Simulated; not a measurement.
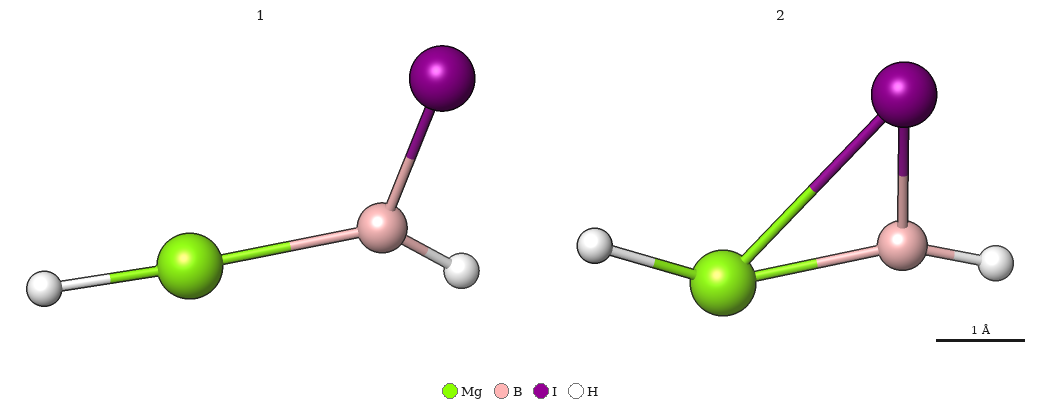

Two geometries of MgBH₂I, drawn at one scale. One is the start of a relaxation, the other its converged end. A ball-and-stick model, seen from a free direction.

These are results of an electronic-structure code, RKS PBE0-D4/def2-TZVP, not measurements. Set-up: force threshold 0.005 eV/Å; at most 200 steps.

**Which one is relaxed?**

Structure 1 is the relaxed one. The I atom moves most after the best rigid fit: 0.69 Å. Largest moves by element: I 0.69 Å, H 0.66 Å, Mg 0.30 Å, B 0.25 Å. Among the contacts that change: I–Mg 3.179 → 3.707 Å, B–Mg 2.111 → 2.263 Å, H–Mg 1.680 → 1.707 Å, B–H 1.176 → 1.197 Å. Among the angles between lasting bonds that change: B–Mg–H 147.4° → 177.0°, Mg–B–I 96.6° → 114.4°, Mg–B–H 152.8° → 135.7°. After 8 geometry steps the energy has fallen by 5.27 kcal/mol. The largest force component goes from 0.74 to 0.0038 eV/Å.

Run time: the PBE0-D4/def2-TZVP relaxation behind this (5 atoms in its input) took 20 s of wall time on 2 threads of Arm Neoverse V2. The host was shared with other jobs. The program was a development build.
